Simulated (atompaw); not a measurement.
**Pseudopotential generation for Lu: PAW (atompaw), PBE**

Aim: build the potential from the settings below, then test how well it stands in for the atom: scattering, ghost states and the plane-wave cutoff that it needs.

The numbers are computed with atompaw 4.2.0.5 (PBE, scalar-relativistic, spin-unpolarised reference atom).

### 1 Starting point

The settings as typed:

| Item | Value |
| --- | --- |
| element | lutetium (Lu, Z = 71) |
| type | PAW |
| frozen core | [Kr] 4d10 |
| valence charge | 25 |
| reference configuration | 4f14 5s2 5p6 5d1 6s2 6p0 |
| partial waves | 5s (bound): rc 1.25 bohr; 6s (bound): rc 2.45 bohr; 5p (bound): rc 1.50 bohr; 6p (bound, empty): rc 2.45 bohr; 5d (bound): rc 2.45 bohr; 5d channel at 0.25 Ry: rc 2.45 bohr; 4f (bound): rc 1.15 bohr; 4f channel at 4.55 Ry: rc 1.15 bohr |
| local potential | bessel scheme, radius 1.80 bohr |
| core correction | smooth core density matched at 1.75 bohr |
| augmentation charge | besselshape compensation charge, radius 1.85 bohr; PAW radius 2.45 bohr; waves and projectors: custom polynom2 7 10 vanderbiltortho |

### 2 Generation

Lu.input reads:

```
Lu 71
GGA-PBE scalarrelativistic loggrid 2001 logderivrange -6 5 276
6 6 5 4 0 0
6 1 0
5 2 1
0 0 0
c
c
c
c
v
v
c
c
c
v
v
c
c
v
v
3
2.45 1.85 1.80 1.75
n
n
y
0.25
n
y
4.55
n
custom polynom2 7 10 vanderbiltortho besselshape
bessel
1.25
2.45
1.50
2.45
2.45
2.45
1.15
1.15
PWSCFOUT
UPFDX 0.0125d0 UPFXMIN -7.d0 UPFZMESH 71.d0
END
```

The run is started by

```bash
$ atompaw < Lu.input > Lu.log
```

The output, the file Lu (summary file):

```text
 Completed calculations for Lu (AE)

 Exchange-correlation type: GGA, Perdew-Burke-Ernzerhof

 Radial integration grid is logarithmic 
 r0 =   9.6007809E-05 h =   6.8165544E-03   n =      2001 rmax =   8.0000000E+01

 Scalar relativistic calculation

 AEatom converged in  32 iterations
   nz     =  71.00
   delta  =       2.024955938860E-14

 All Electron Orbital energies:         
  n  l      occupancy      energy
  1  0      2.0000000E+00 -4.6485366E+03
  2  0      2.0000000E+00 -7.9128446E+02
  3  0      2.0000000E+00 -1.7932360E+02
  4  0      2.0000000E+00 -3.5698852E+01
  5  0      2.0000000E+00 -4.4877726E+00
  6  0      2.0000000E+00 -3.4245768E-01
  2  1      6.0000000E+00 -6.9605470E+02
  3  1      6.0000000E+00 -1.5075155E+02
  4  1      6.0000000E+00 -2.6325643E+01
  5  1      6.0000000E+00 -2.3270895E+00
  6  1      0.0000000E+00 -9.8833967E-02
  3  2      1.0000000E+01 -1.1647558E+02
  4  2      1.0000000E+01 -1.4105496E+01
  5  2      1.0000000E+00 -1.2859065E-01
  4  3      1.4000000E+01 -7.0734468E-01

 Total energy
   Total                    :   -29126.68893053200372

 ---
 Completed calculations for Lu (SC)

 Exchange-correlation type: GGA, Perdew-Burke-Ernzerhof

 Radial integration grid is logarithmic 
 r0 =   9.6007809E-05 h =   6.8165544E-03   n =      2001 rmax =   8.0000000E+01

 Scalar relativistic calculation

 SCatom converged in   4 iterations
   nz     =  71.00
   delta  =       1.061667052083E-15

 Valence Electron Orbital energies:         
  n  l      occupancy      energy
   5  0      2.0000000E+00 -4.4877726E+00
   6  0      2.0000000E+00 -3.4245768E-01
   5  1      6.0000000E+00 -2.3270895E+00
   6  1      0.0000000E+00 -9.8833967E-02
   5  2      1.0000000E+00 -1.2859065E-01
   4  3      1.4000000E+01 -7.0734467E-01

 Total energy
   Total                    :   -29126.68893054749424
   Valence                  :    -1079.82641335665426

 PAW parameters: 
       lmax =            3
         rc =    2.4564800168922947     
        irc =         1490
   rc_shape =    1.8575122713424088     
    rc_vloc =    1.8075466024889932     
    rc_core =    1.7589249027016014     
   Vloc: truncated form - Vps(r)=A.sin(qr)/r for r<rc
   Projector type: improved polynomial pseudization + Vanderbilt ortho.
   Bessel compensation charge shape zeroed at   1.8575E+00

 Number of basis functions     8
 No.   n  nodes  l      Energy         Cp coeff         Occ
  1    5    4    0   -0.4487773E+01 -0.1085574E+01  0.2000000E+01
  2    6    5    0   -0.3424577E+00  0.6057083E+01  0.2000000E+01
  3    5    3    1   -0.2327090E+01 -0.7642072E+00  0.6000000E+01
  4    6    4    1   -0.9883397E-01  0.3398443E+02  0.0000000E+00
  5    5    2    2   -0.1285906E+00 -0.3026583E+03  0.1000000E+01
  6  999    3    2    0.2500000E+00 -0.4265437E+02  0.0000000E+00
  7    4    0    3   -0.7073447E+00 -0.1331819E+00  0.1400000E+02
  8  999    1    3    0.4550000E+01 -0.7716410E-01  0.0000000E+00

 Eigenvalues of overlap operator (in the basis of projectors):
    1        9.79717289E-02
    2        3.20177699E-01
    3        4.41103165E-01
    4        6.93691712E-01
    5        7.83254675E+01
    6        2.00598541E+03
    7        1.28344913E+04
    8        2.96963560E+04

 Orbital leakage outside PAW augmentation regions
   orb  is_core?  %out_of_sphere
   1 0    T           0.00
   2 0    T           0.00
   3 0    T          -0.00
   4 0    T           0.00
   5 0    F           0.63
   6 0    F          83.39
   2 1    T          -0.00
   3 1    T           0.00
   4 1    T           0.00
   5 1    F           3.55
   6 1    F          96.21
   3 2    T          -0.00
   4 2    T           0.00
   5 2    F          53.34
   4 3    F           0.59

 Summary of PAW energies
   Total valence energy     :  -1079.82649400135097
   Smooth energy            :    124.63017264483946
   One center               :  -1204.45666664619034
   Smooth kinetic           :     71.16429056764228
   Vloc energy              :     33.53611691674950
   Smooth exch-corr         :    -16.59984757246130
   One-center xc            :   -583.67891705836985
```

It took 11 s on 1 thread, shared host.

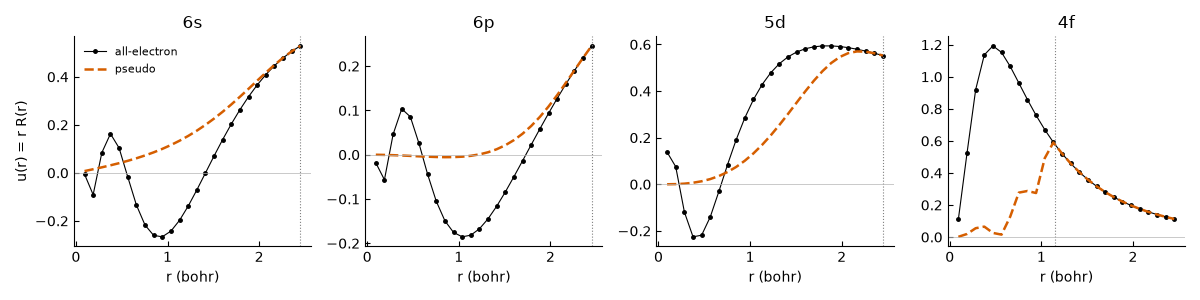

All-electron and pseudo partial waves (6s, 6p, 5d, 4f), with the matching radii dotted. The curves join 26 sampled radii, too few to resolve the innermost nodes.

### 3 Scattering by logarithmic derivatives

Taken from the files of the generation run. The phase is arctan(r·u′/u) with u = r·R, unwrapped, with energies in Ry. A pole is an energy at which the radial function vanishes at the test radius. The pseudo phase is shifted by a multiple of π to meet the all-electron one at the reference energy. Levels narrower than the energy grid can be missing from the poles. The last column is the largest difference on the grid between −1 and +1 Ry.

| channel | radius (bohr) | reference (Ry) | poles AE | poles PS | window around the reference with phases within 0.05 rad (Ry) | largest difference near zero (rad) |
| --- | --- | --- | --- | --- | --- | --- |
| s | 2.46 | -0.34 | -4.40, 3.91 | -4.40, 3.83 | the whole range | 0.004 |
| p | 2.46 | -0.10 | -2.05 | -2.05, 4.63 | below 1.3 | 0.013 |
| d | 2.46 | -0.13 | 1.11 | 1.11 | below 3.6 | 0.000 |
| f | 2.46 | -0.71 | -0.67, 4.85 | -0.67, 4.85 | the whole range | 0.003 |

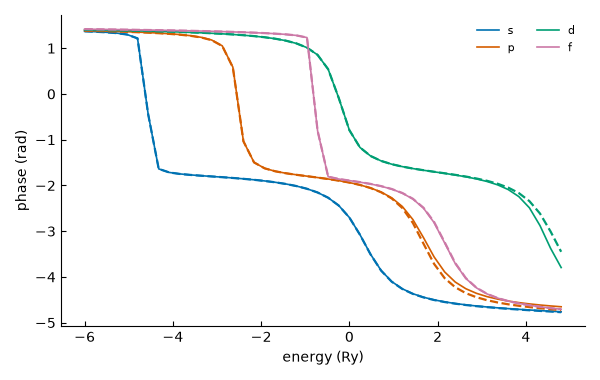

Phases by channel: all-electron solid, pseudo dashed.

### 4 Cutoff and ghost test in a Bessel basis

A separate test, outside the generator: the pseudo-atom's Hamiltonian at the reference potential is diagonalised in spherical Bessel functions j_l(qr) that vanish at 20 bohr, with q² up to the cutoff.

Even at 400 Ry an occupied level stays 292 mRy from its reference, so no cutoffs are read. The ghost test is not conclusive.

### 5 Outcome

| quantity | value |
| --- | --- |
| cutoffs | not determined |
| bound ghosts | not determined |
| largest phase difference near zero energy, channels read | 0.013 rad |
| lowest eigenvalue of the overlap (Bessel basis) | 0.393 (s) |
| share of valence orbitals outside the PAW sphere | 5s 1 %, 6s 83 %, 5p 4 %, 6p 96 %, 5d 53 %, 4f 1 % |
| UPF file | written |

In words: Even at 400 Ry an occupied level stays 292 mRy from its reference, so no cutoffs are read. Ghosts could not be judged. Near zero energy the phases of the channels with partial waves agree within 0.013 rad. All of this concerns the isolated atom, not yet a solid.
